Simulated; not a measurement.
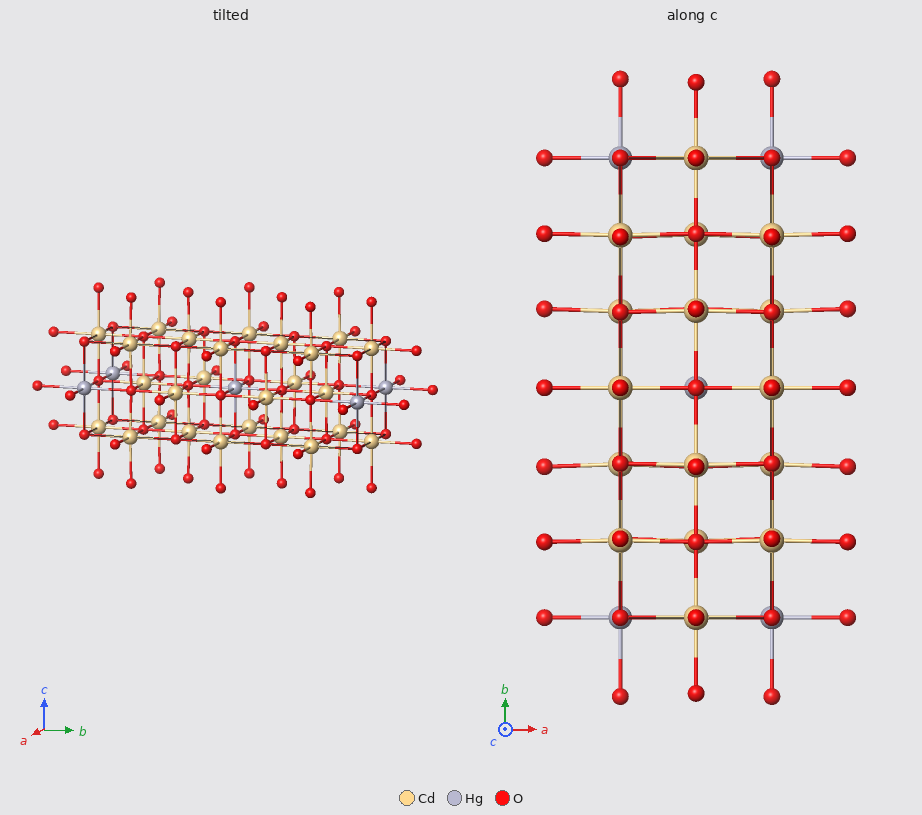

Ball-and-stick drawing of the structure, looking slightly off an axis and along the c axis. The parallelepiped is the conventional unit cell. A few atoms beyond the faces are included.

Cd₅HgO₆, space group Cmmm (No. 65), a = 4.780 Å, b = 14.497 Å, c = 4.776 Å, α = 90.00°, β = 90.00°, γ = 90.00°. The structure was taken from a structure type filled with these elements by a generator (whether the compound takes this form wasn't checked). Earlier steps of the study may have refined or changed the cell and positions. The program was used for an electronic-structure calculation on it.

This one geometry was computed with an electronic-structure code (DFT, plane waves, PAW) at three levels of theory: r2SCAN, PBEsol and PBE.

Which level gives the highest pressure at this volume, and what does that say about its equilibrium volume?

Highest: PBE (0.0 GPa), which points to the largest equilibrium volume. Lowest, with the smallest volume: PBEsol (-6.3 GPa). Levels within 0.5 GPa of each other can't be told apart.

How does the band gap change with the level of theory?

All levels give a metal.

Collect the results in a table.

| level | cutoff (eV) | k-mesh of the run's cell | gap (eV) | pressure (GPa) |
| --- | --- | --- | --- | --- |
| r2SCAN | 500 | 8×8×8 | metal | -5.2 |
| PBEsol | 420 | 8×8×8 | metal | -6.3 |
| PBE | 420 | 8×8×8 | metal | 0.0 |

Gaps are taken on the k-mesh, the band path or extra points of each run.

Wall-clock times with 12 atoms in the input: PBE single point, 9.7 min; PBEsol single point, 9.7 min; r2SCAN single point, 18 min. They ran on one thread of Intel Xeon at 2.5 GHz (Skylake/Cascade Lake). Launch command: `dft run input.yaml --threads 1 --pin off --max-ram 2560MiB --backend cpu --events-out ev --progress --plain --runs-dir out`. The times give a sense of scale, and aren't a controlled comparison. The hosts were shared with other jobs. The program was a development build.
